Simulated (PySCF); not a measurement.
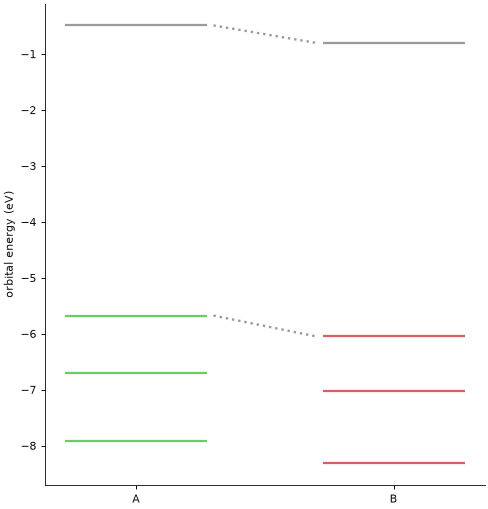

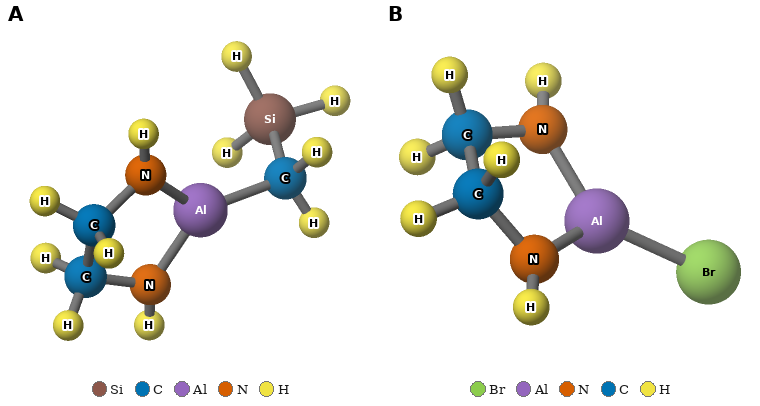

Related molecules: A is C₃H₁₁AlN₂Si, SMILES [SiH3][CH2][Al]1[NH]CC[NH]1, singlet; B is C₂H₆AlBrN₂, SMILES [Br][Al]1[NH]CC[NH]1, singlet. Frontier orbital energies, B3LYP/def2-SVPD in PySCF, at a GFN2-xTB geometry (no frequency check); drawn are at most three filled levels and, in grey, the LUMO with any level within 0.03 eV of it; dotted lines join the HOMOs and the LUMOs.

**What does the change do to the frontier levels?**

From A to B the HOMO falls by 0.37 eV and the LUMO falls by 0.31 eV, so the separation goes from 5.19 to 5.25 eV.

Caveats, for all or some of the runs: one conformer of a flexible molecule; spin-orbit coupling is left out, and with Br it can shift these levels and split any degenerate set; the tight-binding geometry is rougher than a DFT one and adds to the error.

Timing: of two timed runs behind this (TDDFT B3LYP/def2-SVPD; inputs of 12 to 18 atoms), the shorter needed 74 s of wall time and the longer 1.9 min, on one thread of Intel Xeon at 2.5 GHz. The hosts were shared with other jobs.
